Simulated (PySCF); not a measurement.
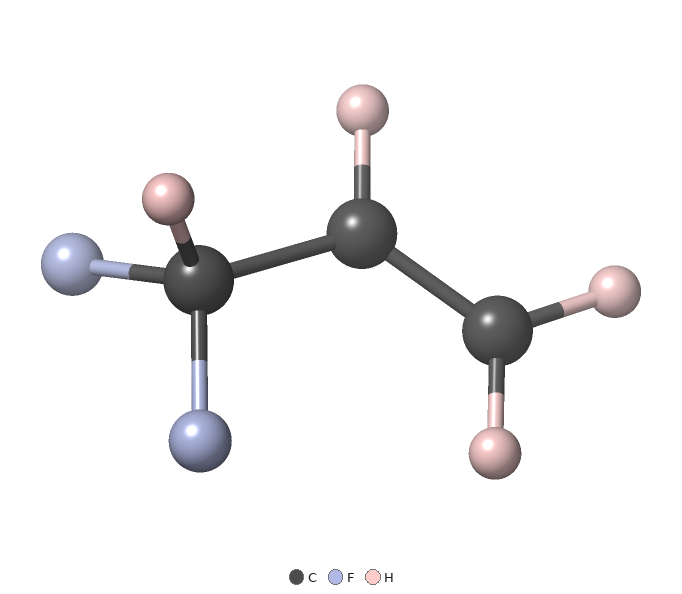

The geometry was computed by an optimisation with PBE0-D3(BJ)/def2-SVP. No frequency run is at hand to confirm it as a minimum. Program: PySCF 2.14.0.

Tabulate HOMO–LUMO gap (eV), HOMO energy (eV) at these levels: PBE0/6-311+G(2d,p); PBE0/6-31G*; PBE0/IGLO-III; PBE0/aug-cc-pVDZ; PBE0/cc-pVDZ; PBE0/cc-pVTZ; PBE0/def2-SVP; PBE0/def2-TZVP; PBE0/pcSseg-0.

| level | HOMO–LUMO gap (eV) | HOMO energy (eV) |
| --- | --- | --- |
| PBE0/6-311+G(2d,p) | 7.73 | −8.37 |
| PBE0/6-31G* | 8.05 | −8.02 |
| PBE0/IGLO-III | 7.76 | −8.35 |
| PBE0/aug-cc-pVDZ | 7.72 | −8.35 |
| PBE0/cc-pVDZ | 7.97 | −8.17 |
| PBE0/cc-pVTZ | 7.87 | −8.29 |
| PBE0/def2-SVP | 7.98 | −8.27 |
| PBE0/def2-TZVP | 7.83 | −8.33 |
| PBE0/pcSseg-0 | 8.15 | −8.51 |

Run times: 9 timed runs behind this (inputs of 9 atoms) took 2.4 to 14 s of wall time each (median 9 s), on one thread of Arm Neoverse V2. The hosts were shared with other jobs.
